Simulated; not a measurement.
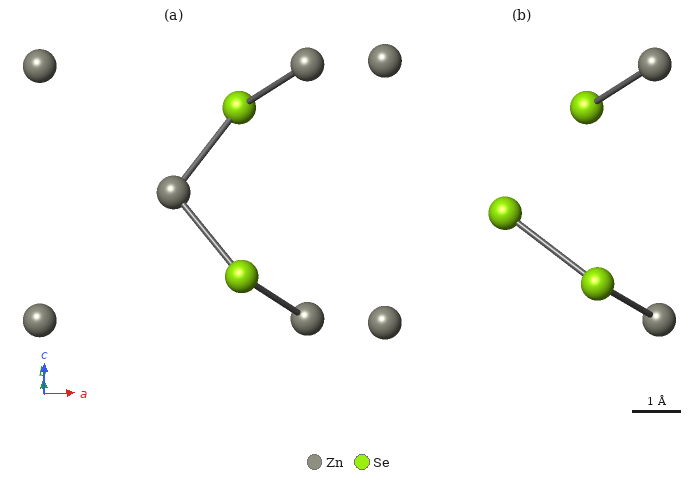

Left: perfect ZnSe. Right: the same region with one point defect, after relaxing the atoms in a supercell of 64 sites. A ball-and-stick model of the atoms within 4.6 Å of one point, in a slice 3.4 Å thick across the line of sight, seen from a free direction.

Method: DFT, PBEsol, PAW, plane waves. (plane-wave cutoff 420 eV; k-point mesh 1 × 1 × 1; mesh shifted by (0.25, 0.25, 0.25); collinear spin) Fermi-Dirac smearing of 0.01 eV. A uniform background neutralises the charged cell. The axes drawn are those of the host's conventional cell.

Which defect is it?

Answer. A zinc atom is replaced by selenium.

The charge state of the cell is +1.

What does the relaxation do around it?

Answer. In the host the Zn atom has 4 Se at 2.44 Å; the Se atom ends with 4 Se at 2.55 to 3.03 Å. Of the host's atoms, a selenium atom moves furthest from its site, by 0.25 Å. The Se atom itself moves 0.61 Å from where it was put. The cell's net moment is 1.00 μB.

Limits of the set-up: the cell is charged, on a uniform background, and energies carry no finite-size correction.

Run time: the run behind this (64 atoms in its input, 3 SCF iterations) needed 9.9 s of wall time on one NVIDIA GB200 GPU, with 8 threads of Arm Neoverse V2. The machine was shared, and the program was a development build.
